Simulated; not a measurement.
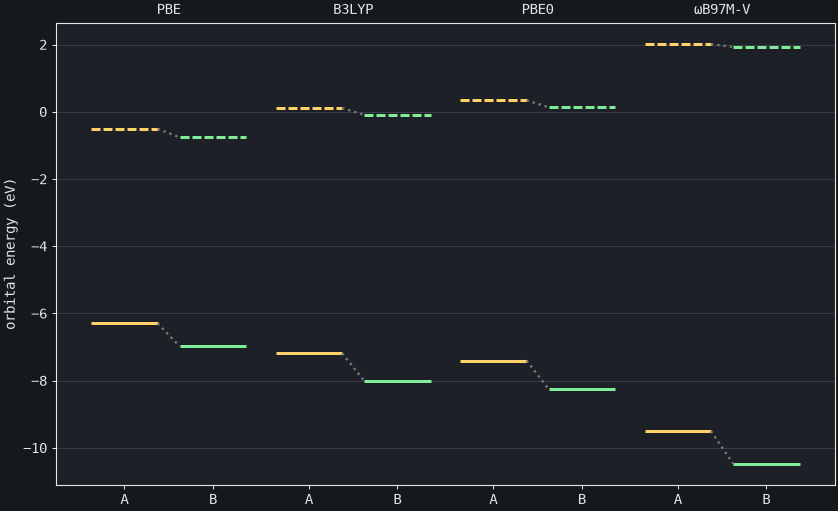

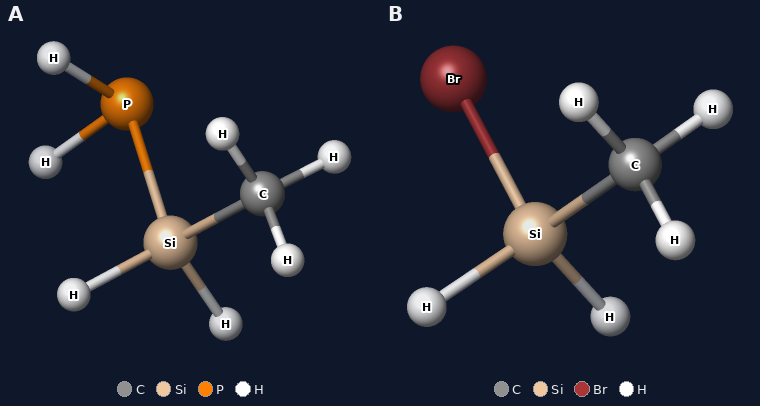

One change: A, CH₇PSi (SMILES C[SiH2]P), becomes B, CH₅BrSi (SMILES C[SiH2]Br). PH₂ on Si is replaced by Br. HOMO (solid) and LUMO (dashed) computed in def2-TZVPP at PBE0-D4/def2-TZVP geometries, both minima by their frequencies, gas phase. Empty levels above zero depend strongly on the basis.

Q: What does the change do to HOMO and LUMO?

A: PBE: the HOMO falls by 0.68 eV, the LUMO falls by 0.26 eV, and the separation goes from 5.79 to 6.22 eV. B3LYP: the HOMO falls by 0.82 eV, the LUMO falls by 0.20 eV, and the separation goes from 7.30 to 7.92 eV. PBE0: the HOMO falls by 0.85 eV, the LUMO falls by 0.21 eV, and the separation goes from 7.74 to 8.39 eV. ωB97M-V: the HOMO falls by 0.97 eV, the LUMO falls by 0.09 eV, and the separation goes from 11.52 to 12.40 eV.

Q: Do the functionals agree on the effect?

A: They agree on the direction for both levels; the HOMO shift lies between −0.97 and −0.68 eV and the LUMO shift between −0.26 and −0.09 eV, while the separations themselves differ by up to 6.2 eV between functionals.
